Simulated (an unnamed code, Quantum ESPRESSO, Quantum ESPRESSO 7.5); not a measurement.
## Nb(110), 4 layers, one monolayer of Na on longbridge sites against a metal electrode

How does the Fermi level of Nb(110), 4 layers, one monolayer of Na on longbridge sites move as charge is added against a counter-electrode?

Main program and level: Quantum ESPRESSO 7.5; plane-wave DFT, PBE, GBRV ultrasoft pseudopotentials (geometry by the unnamed code with PAW datasets; geometry under PBE).

## 1. Set-up

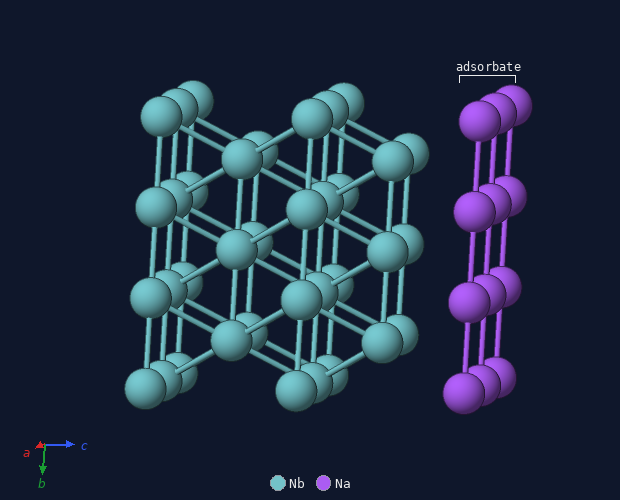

The starting structure, seen from the side, with the c axis across the page (niobium teal, sodium purple). 2×3×1 cells are drawn. Some periodic images of atoms are drawn too.

The cell holds 5 atoms: 4 Nb and 1 Na. Cell: a = 2.858 Å, b = 2.858 Å, c = 25.000 Å, α = 90.0°, β = 90.0°, γ = 70.5°. It derives from Nb. Vacuum lies along c.

## 2. Geometry from the unnamed code

A relaxation in the unnamed code fixes the structure of this slab for the runs on it.

The input, input.yaml:

```yaml
crystal:
  lattice:
    - [2.3334523779, -1.65, 0.0]
    - [2.3334523779, 1.65, 0.0]
    - [0.0, 0.0, 25.0003571337]
  atoms:
    - { symbol: Nb, position: [0.0, 0.0, 0.311995543] }
    - { symbol: Nb, position: [0.5, 0.5, 0.4053323048] }
    - { symbol: Nb, position: [0.0, 0.0, 0.4986690666] }
    - { symbol: Nb, position: [0.5, 0.5, 0.5920058283] }
    - { symbol: Na, position: [0.0, 0.0, 0.7063195486] }
kpoints:
  mp_grid: { grid: [10, 10, 1] }
hamiltonian:
  xc: pbe
scf:
  occupations: { method: fermi_dirac, width: 0.1 }
  convergence: { dr2_threshold: 1.0e-08 }
efield:
  axis: 3
  dipole_correction: true
  ramp_position: 0.97
  ramp_width: 0.04
relax:
  f_tol: 0.01
  constraints: [{ sites: [0, 1] }]
output:
  write_potential: true
  write_density: true
  volumetric_format: npy
```

Launch:

```sh
dft run input.yaml --threads 4 --pin off --max-ram 8192MiB --backend cpu --events-out ev --progress --plain --runs-dir out
```

Numbers of over 12 decimals in the logs are rounded to 6 here.

The program printed:

```text
Engine: dft, aarch64-unknown-linux-gnu
Pseudopotentials: kind: paw
Pseudopotential: Nb, paw, valence charge 13, recommended cutoff 420 eV (normal), Nb.paw
Pseudopotential: Na, paw, valence charge 9, recommended cutoff 420 eV (normal), Na.paw
Functional definition: PBE
  parameter kappa = 0.804
  parameter beta = 0.066725
  exchange = pbe_x(kappa = kappa, mu = beta*pi^2/3)
  correlation = pbe_c(beta = beta)
Crystal: 5 atoms, lattice volume = 192.513 Å³
Basis set: ecut = 420 eV, 3769 PW (Γ), exchange–correlation on 40×40×360 points (8 copies of the dense FFT grid, shifted against one another)
Bands: 37, of which v1, the nominal top of the filled ones, is band 31 counted from 1 (30 counted from 0)
Symmetry: 4 space group operations
Space group: Cmm2 (ITA 35), of the structure as read, at distance tolerance 5.8e-5 Å
k-points: 31 of 100
Non-local potential: Nb, projectors of the file, l = 0: 3, l = 1: 2, l = 2: 2, l = 3: 1
Non-local potential: Na, projectors of the file, l = 0: 3, l = 1: 2, l = 2: 1
PAW form: soft (Blöchl's): semilocal exchange-correlation on the pseudo side does not see the compensation charge
PAW one-centre angular grid: Nb, 590 points (default); XC on 64 Gauss nodes
PAW one-centre angular grid: Na, 110 points (default); XC on 64 Gauss nodes
Initial density: superposition of atomic densities (neutral atoms: chi_scale 0, normalization atom), corrected by the library's trained network
Initial wavefunctions: pseudopotential atomic-orbital guess
Functional: x = pbe(κ = 0.804, μ = 0.219515), c = pbe(β = 0.066725)
SCF iter   1: F=—  HF=-19693.738791 eV  |F-HF|=—  |Δ(HF+E_count)|=         —  Δρ=9.78e-3  dr2=3.03e0  ethr=1.77e-3  p=0.076 e·Å  D=7.17e-2 V/Å  ΔV_dip=-1.79 eV  dr2_dipole=5.04e-1  V_vac-E_F(+/−)=3.15/4.95 eV  ⟨swp⟩=8.0  Hψ=5181  notcnv=0
efield: sawtooth ramp at fractional position 0.9700 (set: `efield.ramp_position`, or a place that a band, a saddle search or an elastic batch's reference lends), width 0.0400; the density the first Hamiltonian is built on has a dipole p = 0.076 e·Å; the dipole correction subtracts the counter field D = 7.17e-2 V/Å, which shifts the + side's vacuum level by -1.79 eV against the − side's; the planar-averaged density in the ramp window peaks in size at 1.9e-4 e/Å³
preconditioner: auto → LDOS  [metal: Δε(μ)=0.041 eV  Ē_g=3.338 eV  σ=0.100 eV  W_gap=0.10  n_scr=16 (ndim 8)  ℏωp=12.3 eV  f_vac=0.456  D(μ)=6.13/eV (n_scr^D=38)  β→1.0]
SCF iter   2: F=—  HF=-19693.618914 eV  |F-HF|=—  |Δ(HF+E_count)|=   1.20e-1  Δρ=2.64e-3  dr2=1.20e-1  ethr=1.77e-3  p=0.054 e·Å  D=5.05e-2 V/Å  ΔV_dip=-1.26 eV  dr2_dipole=2.65e-2  V_vac-E_F(+/−)=3.29/4.55 eV  ⟨swp⟩=2.1  Hψ=1538  notcnv=0
SCF iter   3: F=—  HF=-19693.620406 eV  |F-HF|=—  |Δ(HF+E_count)|=   1.49e-3  Δρ=8.58e-4  dr2=8.10e-3  ethr=1.96e-4  p=0.051 e·Å  D=4.75e-2 V/Å  ΔV_dip=-1.19 eV  dr2_dipole=2.70e-3  V_vac-E_F(+/−)=3.38/4.57 eV  ⟨swp⟩=2.0  Hψ=1289  notcnv=0
SCF iter   4: F=—  HF=-19693.619898 eV  |F-HF|=—  |Δ(HF+E_count)|=   5.07e-4  Δρ=3.79e-4  dr2=9.90e-4  ethr=1.33e-5  p=0.048 e·Å  D=4.50e-2 V/Å  ΔV_dip=-1.13 eV  dr2_dipole=4.07e-4  V_vac-E_F(+/−)=3.42/4.54 eV  ⟨swp⟩=2.0  Hψ=1608  notcnv=0
SCF iter   5: F=—  HF=-19693.619777 eV  |F-HF|=—  |Δ(HF+E_count)|=   1.21e-4  Δρ=8.32e-5  dr2=1.26e-4  ethr=1.62e-6  p=0.047 e·Å  D=4.40e-2 V/Å  ΔV_dip=-1.10 eV  dr2_dipole=2.15e-5  V_vac-E_F(+/−)=3.44/4.54 eV  ⟨swp⟩=2.0  Hψ=1622  notcnv=0
SCF iter   6: F=—  HF=-19693.619773 eV  |F-HF|=—  |Δ(HF+E_count)|=   3.67e-6  Δρ=3.35e-5  dr2=1.31e-5  ethr=2.07e-7  p=0.046 e·Å  D=4.35e-2 V/Å  ΔV_dip=-1.09 eV  dr2_dipole=3.44e-8  V_vac-E_F(+/−)=3.45/4.54 eV  ⟨swp⟩=2.0  Hψ=1474  notcnv=0
SCF iter   7: F=—  HF=-19693.619755 eV  |F-HF|=—  |Δ(HF+E_count)|=   1.78e-5  Δρ=1.24e-5  dr2=2.03e-6  ethr=2.14e-8  p=0.046 e·Å  D=4.32e-2 V/Å  ΔV_dip=-1.08 eV  dr2_dipole=7.30e-8  V_vac-E_F(+/−)=3.46/4.54 eV  ⟨swp⟩=2.0  Hψ=1526  notcnv=0
SCF iter   8: F=—  HF=-19693.619602 eV  |F-HF|=—  |Δ(HF+E_count)|=   1.54e-4  Δρ=7.53e-6  dr2=4.35e-7  ethr=3.32e-9  p=0.046 e·Å  D=4.30e-2 V/Å  ΔV_dip=-1.08 eV  dr2_dipole=1.19e-8  V_vac-E_F(+/−)=3.46/4.54 eV  ⟨swp⟩=2.1  Hψ=1470  notcnv=0
SCF iter   9: F=—  HF=-19693.619602 eV  |F-HF|=—  |Δ(HF+E_count)|=   1.63e-8  Δρ=1.99e-6  dr2=3.31e-8  ethr=7.13e-10  p=0.046 e·Å  D=4.29e-2 V/Å  ΔV_dip=-1.07 eV  dr2_dipole=2.77e-10  V_vac-E_F(+/−)=3.46/4.54 eV  ⟨swp⟩=2.1  Hψ=1554  notcnv=0
SCF iter  10: F=-19693.619602 eV  HF=-19693.619602 eV  |F-HF|=7.97e-9  |Δ(HF+E_count)|=   1.37e-8  Δρ=8.65e-7  dr2=5.87e-9  ethr=1.64e-11  p=0.046 e·Å  D=4.29e-2 V/Å  ΔV_dip=-1.07 eV  dr2_dipole=2.70e-9  V_vac-E_F(+/−)=3.46/4.54 eV  ⟨swp⟩=10.0  Hψ=7925  notcnv=0
WARN: efield: at this solve's end the planar-averaged density reaches 1.41e-5 e/Å³ inside the ramp window [0.9300, 0.0500] (bound 1e-5 e/Å³), and -5.91e-6 e/Å³ on another of its planes; the window's nearer edge stands 5.59 Å from this solve's nearest atom along the axis. Its work functions, free energy, forces, stress, dipole, levels and responses can be off, and this figure does not tell by how much. A short vacuum, a low `basis.ecutwfc` or `basis.ecutrho_ratio` and negative occupations (`scf.occupations.method`) can put density there. See the manual's quickstart, § The vacuum guard
SCF 1 converged in 10 iterations: F = -19693.619602 eV  dr2 = 5.87e-9
  greatest PAW one-centre occupation: 0.999 electrons in one spin orbital (limit 2), on the Na atom at site 4 (counted from 0), in its partial waves of l = 0
relax step   1: F+E_penalty+E_count = -19693.61960154 eV  Δ(F+E_penalty+E_count) = +0.000e0 eV  max|allowed force component| = 2.899e-1 eV/Å  Δτ_max = 0.0000 Å  (10 SCF iters, accepted)
Initial density: handed on by an earlier stage of this run
Initial wavefunctions: those handed on with the density
iter 1 solved again at ethr=4.84e-4 eV; its pass at ethr=3.10e-3 eV (dr2=2.95e-1 eV) is discarded
SCF iter   1: F=—  HF=-19693.644890 eV  |F-HF|=—  |Δ(HF+E_count)|=         —  Δρ=5.17e-3  dr2=2.41e-1  ethr=4.84e-4  p=0.046 e·Å  D=4.29e-2 V/Å  ΔV_dip=-1.07 eV  dr2_dipole=6.63e-4  V_vac-E_F(+/−)=3.47/4.54 eV  ⟨swp⟩=1.1  Hψ=3934  notcnv=0
[...]
SCF iter   8: F=—  HF=-19693.630493 eV  |F-HF|=—  |Δ(HF+E_count)|=   2.22e-8  Δρ=1.57e-6  dr2=4.14e-8  ethr=4.23e-10  p=0.044 e·Å  D=4.16e-2 V/Å  ΔV_dip=-1.04 eV  dr2_dipole=2.18e-8  V_vac-E_F(+/−)=3.49/4.53 eV  ⟨swp⟩=2.6  Hψ=2137  notcnv=0
SCF iter   9: F=-19693.630493 eV  HF=-19693.630493 eV  |F-HF|=3.60e-9  |Δ(HF+E_count)|=   3.35e-9  Δρ=5.01e-7  dr2=2.82e-9  ethr=1.64e-11  p=0.044 e·Å  D=4.16e-2 V/Å  ΔV_dip=-1.04 eV  dr2_dipole=1.22e-9  V_vac-E_F(+/−)=3.49/4.53 eV  ⟨swp⟩=9.2  Hψ=7608  notcnv=0
WARN: efield: at this solve's end the planar-averaged density reaches 1.86e-5 e/Å³ inside the ramp window [0.9300, 0.0500] (bound 1e-5 e/Å³); by the running means of the window's planes the mean density over a ramp is at most 1.52e-5 e/Å³, which is held to the bound (the quickstart, § The vacuum guard, A window that rings); the window's nearer edge stands 5.56 Å from this solve's nearest atom along the axis. Its work [...]
SCF 3 converged in 9 iterations: F = -19693.630493 eV  dr2 = 2.82e-9
relax step   3: F+E_penalty+E_count = -19693.63049343 eV  Δ(F+E_penalty+E_count) = -8.099e-3 eV  max|allowed force component| = 1.390e-2 eV/Å  Δτ_max = 0.0575 Å  (9 SCF iters, accepted)
[...]
relax step   4: F+E_penalty+E_count = -19693.63051591 eV  Δ(F+E_penalty+E_count) = -2.248e-5 eV  max|allowed force component| = 1.660e-2 eV/Å  Δτ_max = 0.0072 Å  (7 SCF iters, accepted)
SCF iter   1: F=—  HF=-19693.630766 eV  |F-HF|=—  |Δ(HF+E_count)|=         —  Δρ=3.67e-4  dr2=2.53e-3  ethr=1.36e-4  p=0.044 e·Å  D=4.15e-2 V/Å  ΔV_dip=-1.04 eV  dr2_dipole=5.07e-4  V_vac-E_F(+/−)=3.49/4.53 eV  ⟨swp⟩=1.9  Hψ=1735  notcnv=0
efield: sawtooth ramp at fractional position 0.9700 (set: `efield.ramp_position`, or a place that a band, a saddle search or an elastic batch's reference lends), width 0.0400; the density the first Hamiltonian is built on has a dipole p = 0.044 e·Å; the dipole correction subtracts the counter field D = 4.15e-2 V/Å, which shifts the + side's vacuum level by -1.04 eV against the − side's; the planar-averaged density in the ramp window peaks in size at 1.9e-5 e/Å³
preconditioner: auto → LDOS  [metal: Δε(μ)=0.022 eV  Ē_g=3.314 eV  σ=0.100 eV  W_gap=0.06  n_scr=16 (ndim 8)  ℏωp=12.3 eV  f_vac=0.454  D(μ)=6.35/eV (n_scr^D=38)  β→1.0]
SCF iter   2: F=—  HF=-19693.630722 eV  |F-HF|=—  |Δ(HF+E_count)|=   4.35e-5  Δρ=7.99e-5  dr2=8.49e-5  ethr=4.15e-6  p=0.044 e·Å  D=4.15e-2 V/Å  ΔV_dip=-1.04 eV  dr2_dipole=3.80e-5  V_vac-E_F(+/−)=3.50/4.53 eV  ⟨swp⟩=1.2  Hψ=1400  notcnv=0
SCF iter   3: F=—  HF=-19693.630724 eV  |F-HF|=—  |Δ(HF+E_count)|=   1.25e-6  Δρ=5.11e-5  dr2=1.14e-5  ethr=1.39e-7  p=0.044 e·Å  D=4.14e-2 V/Å  ΔV_dip=-1.04 eV  dr2_dipole=2.40e-6  V_vac-E_F(+/−)=3.49/4.53 eV  ⟨swp⟩=2.5  Hψ=1918  notcnv=0
SCF iter   4: F=—  HF=-19693.630722 eV  |F-HF|=—  |Δ(HF+E_count)|=   1.94e-6  Δρ=8.07e-6  dr2=3.14e-7  ethr=1.86e-8  p=0.044 e·Å  D=4.14e-2 V/Å  ΔV_dip=-1.04 eV  dr2_dipole=1.59e-8  V_vac-E_F(+/−)=3.49/4.53 eV  ⟨swp⟩=2.0  Hψ=1912  notcnv=0
SCF iter   5: F=—  HF=-19693.630568 eV  |F-HF|=—  |Δ(HF+E_count)|=   1.53e-4  Δρ=2.73e-6  dr2=3.82e-8  ethr=5.14e-10  p=0.044 e·Å  D=4.15e-2 V/Å  ΔV_dip=-1.04 eV  dr2_dipole=8.54e-10  V_vac-E_F(+/−)=3.49/4.53 eV  ⟨swp⟩=3.3  Hψ=2153  notcnv=0
SCF iter   6: F=-19693.630568 eV  HF=-19693.630568 eV  |F-HF|=8.71e-9  |Δ(HF+E_count)|=   5.89e-9  Δρ=1.01e-6  dr2=6.56e-9  ethr=1.64e-11  p=0.044 e·Å  D=4.15e-2 V/Å  ΔV_dip=-1.04 eV  dr2_dipole=3.71e-9  V_vac-E_F(+/−)=3.49/4.53 eV  ⟨swp⟩=9.5  Hψ=7818  notcnv=0
WARN: efield: at this solve's end the planar-averaged density reaches 1.95e-5 e/Å³ inside the ramp window [0.9300, 0.0500] (bound 1e-5 e/Å³); by the running means of the window's planes the mean density over a ramp is at most 1.54e-5 e/Å³, which is held to the bound (the quickstart, § The vacuum guard, A window that rings); the window's nearer edge stands 5.55 Å from this solve's nearest atom along the axis. Its work [...]
SCF 5 converged in 6 iterations: F = -19693.630568 eV  dr2 = 6.56e-9
relax step   5: F+E_penalty+E_count = -19693.63056837 eV  Δ(F+E_penalty+E_count) = -5.246e-5 eV  max|allowed force component| = 6.683e-4 eV/Å  Δτ_max = 0.0062 Å  (6 SCF iters, accepted)
NSCF: frozen V_eff on 31 k-points
the band table was solved once a step of the walk had ended and its energy, with any forces and stress, was formed, with the checks that follow a solve (5163 applications of the Hamiltonian). They found nothing against the state; the energy, forces and stress were not computed again (output.eigenvalues in the input reference)
WARN: The output density's exchange-correlation potential varies sharply where the density is thin. Do not read a vacuum level from v_tot or v_xc, or from such a field of the output density. On a cell that repeats whose density bears no net charge and no dipole along the vacuum's axis use v_es (v_loc + v_h of the components); under efield.dipole_correction with no amplitude use v_es + v_field, which holds any externa [...]
SCF converged after 6 iterations
Free energy (F): -19693.630568 eV
Harris-Foulkes:  -19693.630568 eV  (|F-HF|=8.71e-9)
Internal energy: -19693.422674 eV  (E = F + TS)
E sigma→0 (E₀):  -19693.526621 eV
Entropy (-TS):   -0.207894 eV (-41.579 meV/atom)
Fermi energy:    5.281751 eV
Dipole field:    D = 0.041536 V/Å  (p = 0.044190 e·Å, saw-weighted, corrected)
Work function:   Φ+ = 3.4932 eV   Φ− = 4.5319 eV
Levels:          The Fermi level and band energies are counted from a zero that moves with the ramp; work functions are not
Vacuum region:   at the solve's end the planar-averaged density reaches 1.95e-5 e/Å³ inside the ramp window [0.9300, 0.0500] (bound 1e-5 e/Å³); by the running means of the window's planes the mean density over a ramp is at most 1.54e-5 e/Å³, which is held to the bound (the quickstart, § The vacuum guard, A window that rings)
--- Per-component energies (eV) ---
  E_band       = -1134.643765
  E_kinetic    = 1697.026538
  E_local      = -57546.315036  (includes V_loc(G=0)·N_el)
  E_nonlocal   = 596.879374
  E_hartree    = 27743.670409
  E_xc         = -738.884504
  E_vxc        = -898.865076  (∫ρ·V_xc dr)
  E_paw        = -12557.071276  (= ΣΔE_a)
  E_vpaw       = -470.731212  (= ΣTr[D̂ρ^β])
  E_aug_tail   = -0.000006  (compensation charges beyond the density's cutoff)
  E_efield     = 0.000918  (sawtooth field / dipole correction)
  E_vefield    = 0.031156  (∫n·V_field dr)
  E_ewald      = 21111.270908
  E_smearing   = -0.207894  (= −TS)
  E_closure    = 0.000000  (closes the sum)
  Σ components = -19693.630568   (vs F -19693.630568, Δ=0.00e0)
--- Forces (eV/Å), atoms counted from 1 ---
  atom   1  Nb     0.00000000     0.00000000     0.34463518
  atom   2  Nb     0.00000000     0.00000000    -0.34617616
  atom   3  Nb     0.00000000     0.00000000     0.00055161
  atom   4  Nb     0.00000000     0.00000000     0.00032869
  atom   5  Na     0.00000000     0.00000000     0.00066828
  max |Σ_I F_I| component: 7.59e-6 eV/Å
--- Band table (eV; the first three rows and the last of 31) ---
  k-point 0: bands = [... 27 lower, 4.7315, 4.7917, 4.9260, 5.3420, 5.4560, 5.8010, 5.9414, 6.7769, ... 2 higher]
  k-point 1: bands = [... 27 lower, 4.7144, 4.7520, 4.9164, 5.2390, 5.4391, 5.6231, 6.0089, 6.2972, ... 2 higher]
  k-point 2: bands = [... 27 lower, 4.5272, 4.6505, 4.8462, 4.9337, 5.0588, 5.4063, 6.2103, 6.4288, ... 2 higher]
  k-point 30: bands = [... 27 lower, 4.5046, 5.1628, 6.5396, 6.8184, 7.2660, 7.3855, 7.8394, 7.9848, ... 2 higher]
--- Relaxed structure (5 steps of the walk, 5 accepted, 0 SCFs on fresh bases) ---
  F+E_penalty+E_count = -19693.63056837 eV   max|allowed force component| = 6.683e-4 eV/Å
  atoms:
    - { symbol: Nb, position: [0.0, 0.0, 0.311995543] }
    - { symbol: Nb, position: [0.5, 0.5, 0.4053323048] }
    - { symbol: Nb, position: [0.0, 0.0, 0.499494] }
    - { symbol: Nb, position: [0.5, 0.5, 0.590216] }
    - { symbol: Na, position: [0.0, 0.0, 0.707808] }
```

Run time: 24 s. Hardware: 4 threads of Arm Neoverse V1, shared host; peak memory 0.55 GiB; 92 s of CPU time.

The steps of the relaxation:

| step | energy less that of the first step (eV) | largest force component (eV/Å) |
| --- | --- | --- |
| 1 | 0.0000 | 0.2899 |
| 2 | -0.0028 | 0.2684 |
| 3 | -0.0109 | 0.0139 |
| 4 | -0.0109 | 0.0166 |
| 5 | -0.0110 | 0.0007 |

Forces are held to the 4 operations that the run works with; a distortion that breaks them can't arise in this run.

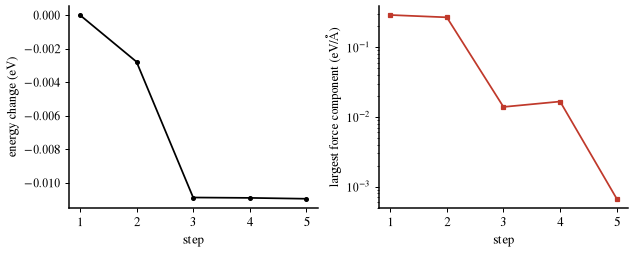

Energy and largest force along the relaxation.

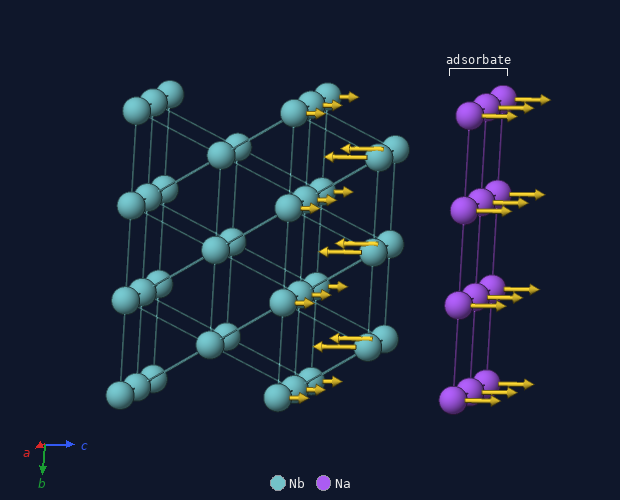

Displacements in the relaxation, exaggerated; the longest in the cell stands for 0.04 Å. 2×3×1 cells are drawn. Some periodic images of atoms are drawn too.

The atoms that moved most (Å):

| atom | dx | dy | dz | length |
| --- | --- | --- | --- | --- |
| Nb4 | 0.000 | 0.000 | -0.045 | 0.045 |
| Na5 | 0.000 | 0.000 | 0.037 | 0.037 |
| Nb3 | 0.000 | 0.000 | 0.021 | 0.021 |

Final coordinates:

```cif
data_structure
_symmetry_space_group_name_H-M 'P 1'
_symmetry_Int_Tables_number 1
_cell_length_a 2.8579
_cell_length_b 2.8579
_cell_length_c 25.0004
_cell_angle_alpha 90.000
_cell_angle_beta 90.000
_cell_angle_gamma 70.529
_cell_volume 192.51
loop_
_atom_site_label
_atom_site_type_symbol
_atom_site_fract_x
_atom_site_fract_y
_atom_site_fract_z
_atom_site_occupancy
Nb1 Nb 0.00000 0.00000 0.31200 1
Nb2 Nb 0.50000 0.50000 0.40533 1
Nb3 Nb 0.00000 0.00000 0.49949 1
Nb4 Nb 0.50000 0.50000 0.59022 1
Na5 Na 0.00000 0.00000 0.70781 1
```

The relaxation lowers the energy by 2 meV an atom. Held were the atoms numbered 1 and 2; the forces quoted are those on the free ones.

Numbers from this step:

```
free energy                     : -19693.6306 eV
energy at zero smearing         : -19693.5266 eV
smearing term TS                : 0.2079 eV
Fermi energy                    : 5.282 eV
symmetry operations             : 4
work function of the upper face : 3.493 eV
work function of the lower face : 4.532 eV
dipole along the normal         : 0.04419 e·Å
```

[end of part 1 of 6]

[Logs are printed without paths, hosts, clocks, repeated set-up lines and the standing remarks that a program may print on its own settings, such as how far it seeks lower states.]

[Hosts, paths, dates, database ids (printed as entryN), source tags and the programs' standing remarks are cut or masked in the printed files.]

[Maps of the electrostatic potential energy from the unnamed code leave out the sawtooth potential of an applied field or a dipole correction, so their vacuum need not be flat; planar profiles and work functions include it.]
